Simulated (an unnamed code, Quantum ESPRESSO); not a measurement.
# 1T-HfO2, 2 layers, AB stacking in a field-effect set-up, part 3 of 8

Aim: where the induced charge goes and how the bands change when 1T-HfO2, 2 layers, AB stacking is doped by a gate.

Quantum ESPRESSO 7.5; plane-wave DFT, PBE, GBRV ultrasoft pseudopotentials; geometry by the unnamed code with PAW datasets.

So far. Step 3 (Self-consistent run: neutral sheet, no gate): The run needed 27 iterations to bring the estimated error under 1e-07 Ry.

## Step 6: Bands along a path: neutral sheet, no gate

A bands run reads the converged density and follows the path given under K_POINTS.

File g0.bands.in:

```
&control
  prefix = 'g0.bands'
  outdir = './out'
  pseudo_dir = './pseudo'
  calculation = 'bands'
  tefield = .true.
  dipfield = .true.
/
&system
  ibrav = 0
  nat = 6
  ntyp = 2
  ecutwfc = 40
  ecutrho = 200
  occupations = 'smearing'
  smearing = 'fd'
  degauss = 0.004
  edir = 3
  emaxpos = 0.179185
  eopreg = 0.01
  eamp = 0.0
  nbnd = 30
/
&electrons
  conv_thr = 1e-07
  mixing_beta = 0.4
  electron_maxstep = 120
  mixing_mode = 'local-TF'
/
ATOMIC_SPECIES
  O   15.9990  o_pbe_v1.2.uspp.F.UPF
  Hf  178.4900  hf_pbe_v1.uspp.F.UPF
CELL_PARAMETERS angstrom
  3.26072337209420 0.00000000000000 -0.00000000000000
  -1.63036168604710 2.82386927494724 0.00000000000000
  -0.00000000000000 -0.00000000000000 30.33718175170000
ATOMIC_POSITIONS crystal
  O   0.666666666667 0.333333333333 0.400898875440
  Hf  -0.000000000000 -0.000000000000 0.432764560483
  O   0.333333333333 0.666666666667 0.463922571039
  O   0.000000000000 -0.000000000000 0.536077431475
  Hf  0.333333333333 0.666666666667 0.567235436266
  O   0.666666666667 0.333333333333 0.599101125296
K_POINTS crystal_b
4
  0.0000000000 0.0000000000 0.0000000000 14
  0.5000000000 0.0000000000 0.0000000000 14
  0.3333333333 0.3333333333 0.0000000000 14
  0.0000000000 0.0000000000 0.0000000000 1
```

On the command line:

```sh
cp -r out/g0.save out/g0.bands.save
cp out/g0.xml out/g0.bands.xml
OMP_NUM_THREADS=1 mpirun -n 4 pw.x -nk 4 -in g0.bands.in > g0.bands.out
```

Output:

```text
[banner, memory and clock lines left out]
Program PWSCF v.7.5 starts

          URL

     Presently no symmetry can be used with electric field

     Atomic positions and unit cell read from directory:
     ./out/g0.bands.save/

     G-vector sticks info

     bravais-lattice index     =            0
     lattice parameter (alat)  =       6.1619  a.u.
     unit-cell volume          =    1885.0826 (a.u.)^3
     number of atoms/cell      =            6
     number of atomic types    =            2
     number of electrons       =        48.00
     number of Kohn-Sham states=           30
     kinetic-energy cutoff     =      40.0000  Ry
     charge density cutoff     =     200.0000  Ry
     Exchange-correlation= SLA  PW   PBE  PBE
                           (   1   4   3   4   0   0   0)

     celldm(1)=   6.161874  celldm(2)=   0.000000  celldm(3)=   0.000000
     celldm(4)=   0.000000  celldm(5)=   0.000000  celldm(6)=   0.000000

     crystal axes: (cart. coord. in units of alat)
               a(1) = (   1.000000   0.000000  -0.000000 )
               a(2) = (  -0.500000   0.866025   0.000000 )
               a(3) = (  -0.000000  -0.000000   9.303820 )

     reciprocal axes: (cart. coord. in units 2 pi/alat)
               b(1) = (  1.000000  0.577350  0.000000 )
               b(2) = (  0.000000  1.154701  0.000000 )
               b(3) = (  0.000000  0.000000  0.107483 )

     PseudoPot. # 1 for O  read from file:
     ./pseudo/o_pbe_v1.2.uspp.F.UPF
     Pseudo is Ultrasoft + core correction, Zval =  6.0
     Generated by new atomic code, or converted to UPF format
     Using radial grid of  737 points,  5 beta functions with:
                l(1) =   0
                l(2) =   0
                l(3) =   1
                l(4) =   1
                l(5) =   2
     Q(r) pseudized with  8 coefficients,  rinner =    0.900   0.900   0.900
                                                       0.900   0.900

     PseudoPot. # 2 for Hf read from file:
     ./pseudo/hf_pbe_v1.uspp.F.UPF
     Pseudo is Ultrasoft + core correction, Zval = 12.0
     Generated by new atomic code, or converted to UPF format
     Using radial grid of  921 points,  8 beta functions with:
                l(1) =   0
                l(2) =   0
                l(3) =   0
                l(4) =   1
                l(5) =   1
                l(6) =   2
                l(7) =   2
                l(8) =   3
     Q(r) pseudized with  6 coefficients,  rinner =    1.200   1.200   1.200
                                                       1.200   1.200   1.200
                                                       1.200

     atomic species   valence    mass     pseudopotential
     O                 6.00    15.99900     O ( 1.00)
     Hf               12.00   178.49000     Hf( 1.00)

     No symmetry found

   Cartesian axes

     site n.     atom                  positions (alat units)
         1        O      tau(   1) = (   0.5000000   0.2886751   3.7298908  )
         2        Hf     tau(   2) = (   0.0000000  -0.0000000   4.0263634  )
         3        O      tau(   3) = (  -0.0000000   0.5773503   4.3162519  )
         4        O      tau(   4) = (   0.0000000   0.0000000   4.9875677  )
         5        Hf     tau(   5) = (  -0.0000000   0.5773503   5.2774561  )
         6        O      tau(   6) = (   0.5000000   0.2886751   5.5739287  )

     number of k points=    43  Fermi-Dirac smearing, width (Ry)=  0.0040
                       cart. coord. in units 2pi/alat
        k(    1) = (   0.0000000   0.0000000   0.0000000), wk =   0.0465116
        k(    2) = (   0.0357143   0.0206197   0.0000000), wk =   0.0465116
        k(    3) = (   0.0714286   0.0412393   0.0000000), wk =   0.0465116
        k(    4) = (   0.1071429   0.0618590   0.0000000), wk =   0.0465116
        k(    5) = (   0.1428571   0.0824786   0.0000000), wk =   0.0465116
        k(    6) = (   0.1785714   0.1030983   0.0000000), wk =   0.0465116
        k(    7) = (   0.2142857   0.1237179   0.0000000), wk =   0.0465116
        k(    8) = (   0.2500000   0.1443376   0.0000000), wk =   0.0465116
        k(    9) = (   0.2857143   0.1649572   0.0000000), wk =   0.0465116
        k(   10) = (   0.3214286   0.1855769   0.0000000), wk =   0.0465116
        k(   11) = (   0.3571429   0.2061965   0.0000000), wk =   0.0465116
        k(   12) = (   0.3928571   0.2268162   0.0000000), wk =   0.0465116
        k(   13) = (   0.4285714   0.2474358   0.0000000), wk =   0.0465116
        k(   14) = (   0.4642857   0.2680555   0.0000000), wk =   0.0465116
        k(   15) = (   0.5000000   0.2886751   0.0000000), wk =   0.0465116
        k(   16) = (   0.4880952   0.3092948   0.0000000), wk =   0.0465116
        k(   17) = (   0.4761905   0.3299144   0.0000000), wk =   0.0465116
        k(   18) = (   0.4642857   0.3505341   0.0000000), wk =   0.0465116
        k(   19) = (   0.4523810   0.3711537   0.0000000), wk =   0.0465116
        k(   20) = (   0.4404762   0.3917734   0.0000000), wk =   0.0465116
        k(   21) = (   0.4285714   0.4123930   0.0000000), wk =   0.0465116
        k(   22) = (   0.4166667   0.4330127   0.0000000), wk =   0.0465116
        k(   23) = (   0.4047619   0.4536324   0.0000000), wk =   0.0465116
        k(   24) = (   0.3928571   0.4742520   0.0000000), wk =   0.0465116
        k(   25) = (   0.3809524   0.4948717   0.0000000), wk =   0.0465116
        k(   26) = (   0.3690476   0.5154913   0.0000000), wk =   0.0465116
        k(   27) = (   0.3571429   0.5361110   0.0000000), wk =   0.0465116
        k(   28) = (   0.3452381   0.5567306   0.0000000), wk =   0.0465116
        k(   29) = (   0.3333333   0.5773503   0.0000000), wk =   0.0465116
        k(   30) = (   0.3095238   0.5361110   0.0000000), wk =   0.0465116
        k(   31) = (   0.2857143   0.4948717   0.0000000), wk =   0.0465116
        k(   32) = (   0.2619048   0.4536324   0.0000000), wk =   0.0465116
        k(   33) = (   0.2380952   0.4123930   0.0000000), wk =   0.0465116
        k(   34) = (   0.2142857   0.3711537   0.0000000), wk =   0.0465116
        k(   35) = (   0.1904762   0.3299144   0.0000000), wk =   0.0465116
        k(   36) = (   0.1666667   0.2886751   0.0000000), wk =   0.0465116
        k(   37) = (   0.1428571   0.2474358   0.0000000), wk =   0.0465116
        k(   38) = (   0.1190476   0.2061965   0.0000000), wk =   0.0465116
        k(   39) = (   0.0952381   0.1649572   0.0000000), wk =   0.0465116
        k(   40) = (   0.0714286   0.1237179   0.0000000), wk =   0.0465116
        k(   41) = (   0.0476190   0.0824786   0.0000000), wk =   0.0465116
        k(   42) = (   0.0238095   0.0412393   0.0000000), wk =   0.0465116
[...]
1.4569   2.0855   2.6001   2.6827   3.5259   3.5478

          k = 0.4286 0.4124 0.0000 (  8070 PWs)   bands (ev):

   -63.4899 -63.4882 -32.6520 -32.6503 -32.2111 -32.2075 -32.1807 -32.1786
   -19.5811 -19.5116 -18.7007 -18.6632  -7.5887  -7.1172  -6.2168  -5.9649
    -5.5489  -5.0335  -4.8944  -4.7991  -4.4622  -4.1198  -4.0832  -3.5724
     1.5047   2.1115   2.6072   2.7016   3.4702   3.4850

          k = 0.4167 0.4330 0.0000 (  8060 PWs)   bands (ev):

   -63.4894 -63.4877 -32.6341 -32.6324 -32.2129 -32.2116 -32.2079 -32.2056
   -19.5260 -19.4608 -18.7411 -18.7083  -7.4823  -7.0124  -6.2586  -6.0015
    -5.5593  -5.1832  -4.9387  -4.7265  -4.4604  -4.1487  -4.0840  -3.5860
     1.5482   2.1110   2.6388   2.7275   3.4140   3.4223

          k = 0.4048 0.4536 0.0000 (  8050 PWs)   bands (ev):

   -63.4889 -63.4873 -32.6138 -32.6121 -32.2468 -32.2449 -32.2071 -32.2043
   -19.4667 -19.4067 -18.7846 -18.7570  -7.3637  -6.8970  -6.2982  -6.0379
    -5.5956  -5.3391  -4.9698  -4.6568  -4.4458  -4.2109  -4.0568  -3.6054
     1.5854   2.0841   2.6931   2.7599   3.3597   3.3624

          k = 0.3929 0.4743 0.0000 (  8054 PWs)   bands (ev):

   -63.4885 -63.4868 -32.5915 -32.5898 -32.2828 -32.2808 -32.2053 -32.2027
   -19.4050 -19.3510 -18.8300 -18.8082  -7.2347  -6.7742  -6.3358  -6.0757
    -5.6582  -5.4955  -4.9755  -4.5933  -4.4245  -4.2806  -4.0266  -3.6313
     1.6164   2.0384   2.7612   2.7972   3.3064   3.3095

          k = 0.3810 0.4949 0.0000 (  8060 PWs)   bands (ev):

   -63.4881 -63.4864 -32.5673 -32.5656 -32.3194 -32.3175 -32.2036 -32.2012
   -19.3429 -19.2957 -18.8760 -18.8602  -7.0977  -6.6479  -6.3723  -6.1176
    -5.7368  -5.6475  -4.9545  -4.5387  -4.4011  -4.3556  -3.9944  -3.6640
     1.6432   1.9825   2.8342   2.8367   3.2563   3.2631

          k = 0.3690 0.5155 0.0000 (  8066 PWs)   bands (ev):

   -63.4877 -63.4860 -32.5415 -32.5398 -32.3560 -32.3541 -32.2021 -32.2000
   -19.2828 -19.2436 -18.9205 -18.9109  -6.9553  -6.5252  -6.4092  -6.1655
    -5.8151  -5.7901  -4.9116  -4.4975  -4.4321  -4.3788  -3.9604  -3.7031
     1.6685   1.9228   2.8744   2.9065   3.2118   3.2215

          k = 0.3571 0.5361 0.0000 (  8072 PWs)   bands (ev):

   -63.4874 -63.4857 -32.5144 -32.5127 -32.3915 -32.3895 -32.2009 -32.1990
   -19.2280 -19.1983 -18.9611 -18.9568  -6.8112  -6.4482  -6.4259  -6.2084
    -5.9182  -5.8783  -4.8519  -4.5274  -4.4526  -4.3601  -3.9239  -3.7473
     1.6952   1.8642   2.9072   2.9728   3.1729   3.1853

          k = 0.3452 0.5567 0.0000 (  8078 PWs)   bands (ev):

   -63.4872 -63.4855 -32.4862 -32.4845 -32.4250 -32.4231 -32.2000 -32.1984
   -19.1843 -19.1673 -18.9929 -18.9908  -6.6729  -6.4875  -6.4115  -6.1893
    -6.0271  -5.9189  -4.7792  -4.6104  -4.4350  -4.3473  -3.8844  -3.7945
     1.7263   1.8103   2.9304   3.0279   3.1420   3.1557

          k = 0.3333 0.5774 0.0000 (  8082 PWs)   bands (ev):

   -63.4871 -63.4855 -32.4617 -32.4600 -32.4516 -32.4493 -32.1998 -32.1982
   -19.1624 -19.1609 -19.0055 -19.0033  -6.5939  -6.4788  -6.4780  -6.1144
    -6.1133  -5.9340  -4.6969  -4.6963  -4.4285  -4.3427  -3.8417  -3.8406
     1.7634   1.7646   2.9391   3.0533   3.1344   3.1359

          k = 0.3095 0.5361 0.0000 (  8072 PWs)   bands (ev):

   -63.4874 -63.4858 -32.5086 -32.5067 -32.3964 -32.3943 -32.2010 -32.1992
   -19.2124 -19.1830 -18.9800 -18.9713  -6.6898  -6.6470  -6.2542  -6.2160
    -6.0306  -5.8612  -4.8657  -4.5254  -4.4536  -4.3541  -3.9172  -3.7432
     1.7029   1.8647   2.9042   3.0007   3.1251   3.2023

          k = 0.2857 0.4949 0.0000 (  8052 PWs)   bands (ev):

   -63.4884 -63.4868 -32.5425 -32.5407 -32.3370 -32.3345 -32.2044 -32.2020
   -19.2744 -19.2222 -18.9618 -18.9362  -6.7907  -6.7802  -6.3102  -6.0229
    -6.0177  -5.7589  -5.0175  -4.5201  -4.5070  -4.2527  -3.9530  -3.6343
     1.6915   1.9988   2.8201   2.9152   3.1372   3.2697

          k = 0.2619 0.4536 0.0000 (  8054 PWs)   bands (ev):

   -63.4902 -63.4885 -32.5557 -32.5538 -32.2828 -32.2789 -32.2074 -32.2051
   -19.3204 -19.2425 -18.9787 -18.9374  -6.8496  -6.8418  -6.3843  -6.0152
    -5.8802  -5.7212  -5.1344  -4.6095  -4.6050  -4.1057  -3.9220  -3.5256
     1.7301   2.1527   2.7131   2.8114   3.1581   3.3235

          k = 0.2381 0.4124 0.0000 (  8048 PWs)   bands (ev):

   -63.4927 -63.4911 -32.5464 -32.5446 -32.2518 -32.2443 -32.1943 -32.1926
   -19.3483 -19.2358 -19.0317 -18.9836  -6.8460  -6.8367  -6.4677  -6.0354
    -5.8332  -5.7506  -5.1956  -4.7000  -4.6892  -4.1018  -3.7660  -3.4322
     1.8093   2.2925   2.6049   2.6918   3.1894   3.3607

          k = 0.2143 0.3712 0.0000 (  8054 PWs)   bands (ev):

   -63.4960 -63.4943 -32.5147 -32.5129 -32.2559 -32.2469 -32.1529 -32.1512
   -19.3740 -19.2016 -19.1019 -19.0735  -6.8041  -6.7708  -6.5373  -6.0977
    -5.8880  -5.8309  -5.2027  -4.7621  -4.7171  -4.1753  -3.5862  -3.3701
     1.9119   2.3363   2.5545   2.5616   3.2293   3.3695

          k = 0.1905 0.3299 0.0000 (  8048 PWs)   bands (ev):

   -63.4998 -63.4982 -32.4623 -32.4605 -32.2714 -32.2614 -32.1079 -32.1062
   -19.4444 -19.2179 -19.1376 -19.1254  -6.8274  -6.6376  -6.5254  -6.2028
    -6.0089  -5.9471  -5.2032  -4.7492  -4.6730  -4.2859  -3.4310  -3.3538
     2.0147   2.2496   2.4306   2.5744   3.2658   3.3347

          k = 0.1667 0.2887 0.0000 (  8040 PWs)   bands (ev):

   -63.5041 -63.5024 -32.3926 -32.3907 -32.2907 -32.2795 -32.0670 -32.0653
   -19.5849 -19.3770 -19.1078 -19.0418  -6.9130  -6.4976  -6.4691  -6.3079
    -6.1502  -6.0842  -5.1959  -4.6464  -4.5774  -4.3937  -3.3928  -3.3151
     2.0832   2.1340   2.3199   2.5525   3.2512   3.2812

          k = 0.1429 0.2474 0.0000 (  8028 PWs)   bands (ev):

   -63.5085 -63.5068 -32.3166 -32.3091 -32.3048 -32.2992 -32.0317 -32.0300
   -19.7643 -19.5600 -19.0377 -18.9361  -7.0045  -6.5401  -6.4894  -6.3185
    -6.2786  -6.1490  -5.1018  -4.5625  -4.4889  -4.3459  -3.4881  -3.2456
     2.0266   2.0649   2.2679   2.4637   3.1299   3.2515

          k = 0.1190 0.2062 0.0000 (  8018 PWs)   bands (ev):

   -63.5129 -63.5112 -32.3330 -32.3188 -32.2215 -32.2198 -32.0024 -32.0006
   -19.9550 -19.7493 -18.9494 -18.8205  -7.0794  -6.6685  -6.5964  -6.4534
    -6.4059  -6.0429  -4.8866  -4.5706  -4.3103  -4.1681  -3.6280  -3.2225
     1.9393   1.9835   2.2401   2.3283   2.9867   3.1456

          k = 0.0952 0.1650 0.0000 (  8027 PWs)   bands (ev):

   -63.5169 -63.5152 -32.3522 -32.3371 -32.1341 -32.1324 -31.9788 -31.9771
   -20.1382 -19.9303 -18.8566 -18.7051  -7.1297  -6.7888  -6.7251  -6.6055
    -6.5501  -5.9894  -4.6002  -4.4660  -4.1360  -3.9764  -3.7815  -3.2383
     1.8774   1.9002   2.1750   2.1773   2.8302   2.9499

          k = 0.0714 0.1237 0.0000 (  8013 PWs)   bands (ev):

   -63.5203 -63.5187 -32.3688 -32.3528 -32.0554 -32.0537 -31.9609 -31.9591
   -20.2985 -20.0889 -18.7708 -18.6006  -7.1535  -6.8874  -6.8432  -6.7394
    -6.6922  -6.0113  -4.3500  -4.2587  -3.9964  -3.8628  -3.8039  -3.2797
     1.8329   1.8411   2.0272   2.0769   2.6695   2.6973

          k = 0.0476 0.0825 0.0000 (  8045 PWs)   bands (ev):

   -63.5230 -63.5213 -32.3815 -32.3649 -31.9928 -31.9911 -31.9485 -31.9467
   -20.4233 -20.2124 -18.7015 -18.5170  -7.1540  -6.9596  -6.9372  -6.8429
    -6.8122  -6.0649  -4.3162  -4.0138  -3.8374  -3.7887  -3.6743  -3.3345
     1.7868   1.8240   1.8982   1.9615   2.4531   2.5280

          k = 0.0238 0.0412 0.0000 (  8089 PWs)   bands (ev):

   -63.5246 -63.5229 -32.3895 -32.3726 -31.9526 -31.9509 -31.9411 -31.9393
   -20.5025 -20.2909 -18.6566 -18.4631  -7.1401  -7.0033  -6.9976  -6.9081
    -6.8971  -6.1110  -4.3835  -3.7998  -3.7282  -3.6460  -3.5999  -3.3959
     1.7625   1.7926   1.8277   1.8646   2.2833   2.4327

          k = 0.0000 0.0000 0.0000 (  8083 PWs)   bands (ev):

   -63.5252 -63.5235 -32.3921 -32.3752 -31.9387 -31.9387 -31.9369 -31.9369
   -20.5297 -20.3178 -18.6410 -18.4444  -7.1305  -7.0179  -7.0179  -6.9303
    -6.9303  -6.1286  -4.4142  -3.6997  -3.6997  -3.5772  -3.5772  -3.4366
     1.7566   1.7566   1.8249   1.8249   2.2244   2.3994

     XML data file, pseudopotentials, collected wavefunctions

[key lines of the parts left out:]
Dipole field         -0.0000 Ry au,
```

This step gave:

* valence top, on the run's zero: -3.223 eV
* conduction bottom, on the run's zero: 1.295 eV
* gap by band count: 4.517 eV

Band numbers count within the set of bands kept for display. The electronic bands at the labelled points (eV, zero at the highest filled level of the SCF mesh; v1 is the highest filled band, c1 the lowest empty one):

| point | v4 | v3 | v2 | v1 | c1 | c2 | c3 | c4 |
| --- | --- | --- | --- | --- | --- | --- | --- | --- |
| Γ | -0.47 | -0.34 | -0.34 | -0.20 | 4.99 | 4.99 | 5.06 | 5.06 |
| M | -1.05 | -0.99 | -0.69 | -0.32 | 4.53 | 5.15 | 5.89 | 5.89 |
| K | -1.20 | -1.11 | -0.61 | -0.61 | 5.00 | 5.00 | 6.17 | 6.29 |
| Γ | -0.47 | -0.34 | -0.34 | -0.20 | 4.99 | 4.99 | 5.06 | 5.06 |

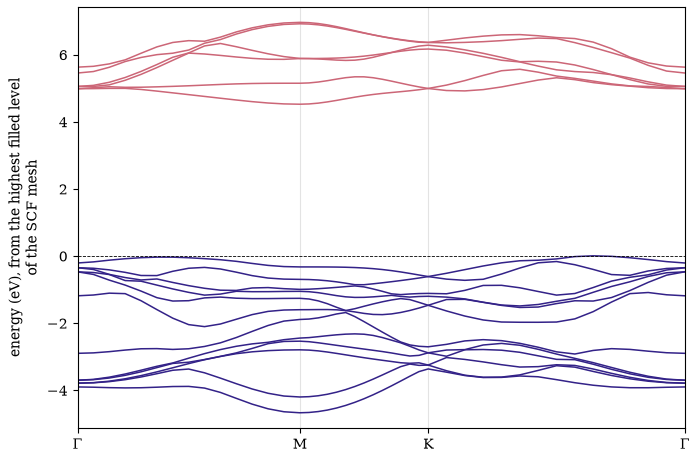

Electronic bands along the path; lines of filled and empty bands in two colours.

Along this path the valence top lies between K and Γ and the conduction bottom at M.

(Part 3 of 8 ends here.)

[Logs are printed without paths, hosts, clocks, repeated set-up lines and the standing remarks that a program may print on its own settings, such as how far it seeks lower states.]

[Hosts, paths, dates, database ids (printed as entryN), source tags and the programs' standing remarks are cut or masked in the printed files.]

[Maps of the electrostatic potential energy from the unnamed code leave out the sawtooth potential of an applied field or a dipole correction, so their vacuum need not be flat; planar profiles and work functions include it.]
